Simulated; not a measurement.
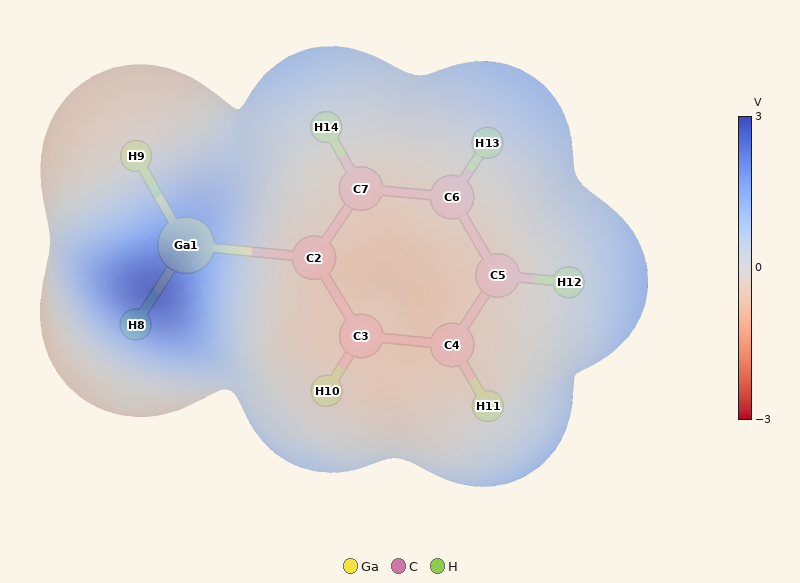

C6H7Ga (SMILES [GaH2][c]1ccccc1). The electrostatic potential painted on the density surface at 0.002 e/bohr³, seen at a tilt; red is negative and blue positive.

Geometry: PBE0-D4/def2-TZVP.

Computed with RKS PBE0-D4/def2-TZVPP.

```yaml
atoms:
  - { symbol: Ga, position_ang: [-0.2370, -1.7465, 2.0597] }
  - { symbol: C, position_ang: [-0.0656, -0.4909, 0.5766] }
  - { symbol: C, position_ang: [0.5337, -0.8722, -0.6278] }
  - { symbol: C, position_ang: [0.6558, 0.0194, -1.6830] }
  - { symbol: C, position_ang: [0.1780, 1.3155, -1.5507] }
  - { symbol: C, position_ang: [-0.4204, 1.7170, -0.3649] }
  - { symbol: C, position_ang: [-0.5393, 0.8202, 0.6861] }
  - { symbol: H, position_ang: [0.3105, -3.2092, 1.8955] }
  - { symbol: H, position_ang: [-0.9203, -1.2678, 3.3903] }
  - { symbol: H, position_ang: [0.9126, -1.8832, -0.7454] }
  - { symbol: H, position_ang: [1.1234, -0.2948, -2.6096] }
  - { symbol: H, position_ang: [0.2725, 2.0147, -2.3742] }
  - { symbol: H, position_ang: [-0.7939, 2.7297, -0.2609] }
  - { symbol: H, position_ang: [-1.0099, 1.1481, 1.6084] }
```

Question: Which sites attract a positive test charge, and which a negative one?

Answer: A positive charge is drawn to the negative regions and a negative charge to the positive ones. The most negative region (about −0.6 V) lies over the π face of the C atoms, the most positive (about +2.8 V) over Ga1.

Timing: the PBE0-D4/def2-TZVPP single point behind this (14 atoms in its input) took 7.5 s on 4 threads of Arm Neoverse V1. Launch command: `dft run in.yaml --threads 4 --pin off --events-out ev --progress --plain --max-ram 11315MiB`. The host was shared with other jobs. The program was a development build.
